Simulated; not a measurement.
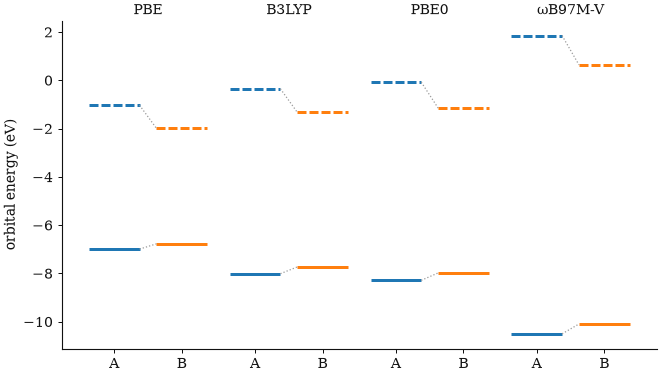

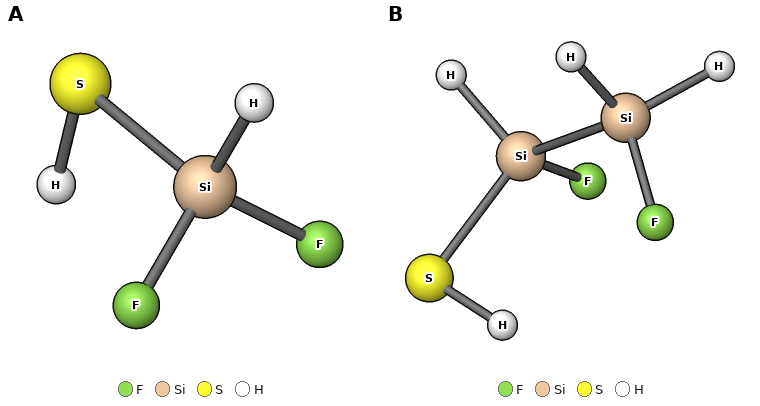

One change: A, SiH₂SF₂ (SMILES F[SiH](F)S), becomes B, Si₂H₄SF₂ (SMILES F[SiH2][Si@@H](F)S). F on Si is replaced by SiH₂F (bound through Si). HOMO (solid) and LUMO (dashed) computed in def2-TZVPP at PBE0-D4/def2-TZVP geometries, both minima by their frequencies, gas phase. Empty levels above zero depend strongly on the basis.

### What does the change do to HOMO and LUMO?

PBE: the HOMO rises by 0.22 eV, the LUMO falls by 0.96 eV, and the separation goes from 5.96 to 4.79 eV. B3LYP: the HOMO rises by 0.28 eV, the LUMO falls by 0.98 eV, and the separation goes from 7.66 to 6.41 eV. PBE0: the HOMO rises by 0.31 eV, the LUMO falls by 1.08 eV, and the separation goes from 8.21 to 6.83 eV. ωB97M-V: the HOMO rises by 0.41 eV, the LUMO falls by 1.21 eV, and the separation goes from 12.36 to 10.73 eV.

### Do the functionals agree on the effect?

They agree on the direction for both levels; the HOMO shift lies between 0.22 and 0.41 eV and the LUMO shift between −1.21 and −0.96 eV, while the separations themselves differ by up to 6.4 eV between functionals.

Note: one conformer of each flexible molecule.
